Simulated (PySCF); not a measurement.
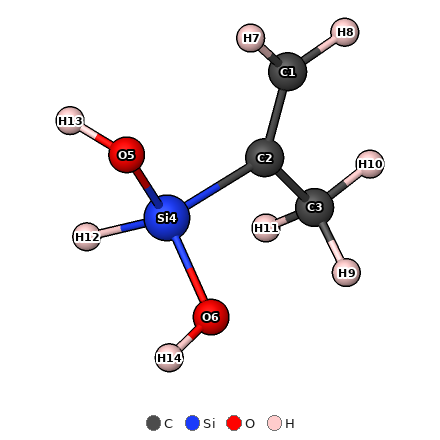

C₃H₈O₂Si, SMILES C=C(C)[SiH](O)O. Vertical core-electron binding energies by ΔSCF (B3LYP, pcX-2 on the ionised atom, pcseg-1 elsewhere, spin-free X2C; PySCF, at a PBE0-D3(BJ)/def2-SVP geometry (no frequency check)), gas phase, against the vacuum level. One atom of each kind was ionised; within a panel, areas follow the number of like atoms, Gaussians of 1.0 eV full width. Only the regions named are shown. Lines closer than the width merge in the curve.

> Predict the C 1s photoelectron lines.

| level | atoms | binding energy (eV) |
| --- | --- | --- |
| C 1s | C3 | 290.8 |
| C 1s | C1 | 290.2 |
| C 1s | C2 | 290.1 |

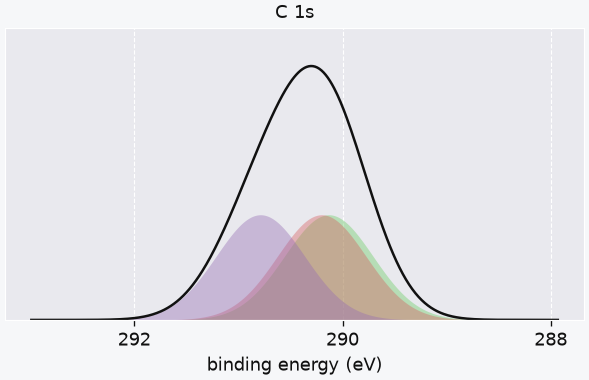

Caveats: one conformer of a flexible molecule.

Run time: the PySCF run behind this (14 atoms in its input) took 51 s (wall time) on one thread of Arm Neoverse V1, with a peak memory of 0.73 GiB. The host was shared with other jobs.
